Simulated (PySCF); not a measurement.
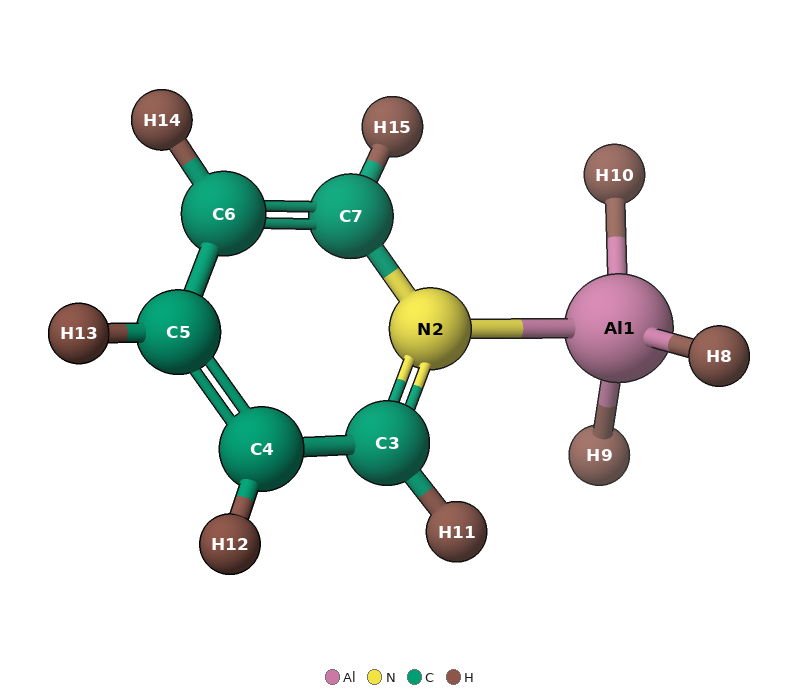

The computed structure is the end point of a PBE0-D3(BJ)/def2-SVP optimisation. No frequency run is at hand to confirm it as a minimum. Method: B3LYP/pcJ-1 indirect spin-spin coupling, non-relativistic, gas phase (PySCF 2.14.0). Isotopes: 27Al, 13C, 1H, 15N.

Give the spin–spin coupling constants of these pairs, with the number of bonds between them: N2/C3, N2/H9, N2/H10, N2/H8, N2/H14, N2/H12.

| pair | bonds apart | J (Hz) |
| --- | --- | --- |
| N2, C3 | 1 | −6.9 |
| N2, H9 | 2 | −4.2 |
| N2, H10 | 2 | −4.6 |
| N2, H8 | 2 | −4.1 |
| N2, H14 | 3 | −2.5 |
| N2, H12 | 3 | −2.5 |

Timing: the B3LYP/pcJ-1 indirect spin-spin coupling run behind this (15 atoms in its input) took 49 s of wall time on one thread (processor not recorded).
